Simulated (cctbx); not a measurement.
# What bonding does to the structure factors of BaTe

BaTe in the cubic space group Pm3̄m, a = 4.264 Å. Static structure factors of the conventional cell, from a density by PBE in GPAW (a 450 eV cutoff and 6 × 6 × 6 k-points), are set against those of free spherical atoms at the same places. The cell and the atoms were relaxed with PBE first.

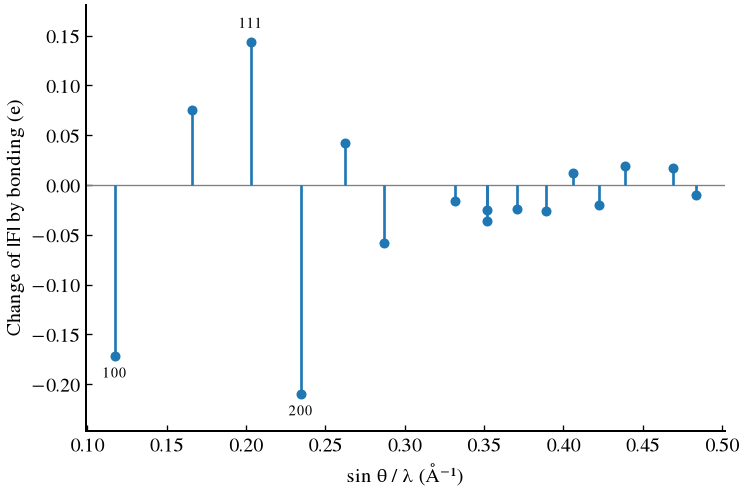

Among the reflections shown the largest change is on 200: |F| goes from 82.02 to 81.81 e, a change of −0.3 %. Past 0.33 Å⁻¹ no reflection shown changes by more than 0.04 e. Bonding rearranges the outer electrons, which are spread out and therefore scatter to small angles alone.

| reflection | d (Å) | free atoms (e) | crystal (e) | change (e) |
| --- | --- | --- | --- | --- |
| 100 | 4.264 | 2.96 | 2.79 | −0.172 |
| 110 | 3.015 | 90.65 | 90.72 | 0.075 |
| 111 | 2.462 | 2.94 | 3.08 | 0.144 |
| 200 | 2.132 | 82.02 | 81.81 | −0.210 |
| 210 | 1.907 | 2.70 | 2.74 | 0.042 |
| 211 | 1.741 | 76.05 | 76.00 | −0.058 |
| 220 | 1.508 | 71.50 | 71.48 | −0.016 |
| 221 | 1.421 | 2.41 | 2.38 | −0.036 |

This is not the usual form of BaTe, which has the space group Fm3̄m.

Unless a measurement is named, the values are calculated.

Measured cost of this study's runs, whether or not they are used above (BaTe), on shared hosts:

| program | run | level | atoms | k-mesh | cutoff | hardware | wall time |
| --- | --- | --- | --- | --- | --- | --- | --- |
| GPAW | SCF and density | PBE | 2 | 6×6×6 | 450 eV | 4 MPI ranks of Arm Neoverse V2 | 4.4 s |
| cctbx | structure factors | – | – | – | – | 1 thread of Arm Neoverse V2 | 0.26 s |

Each time is that of one step. Some steps read the files of earlier runs, which need not all be listed here.
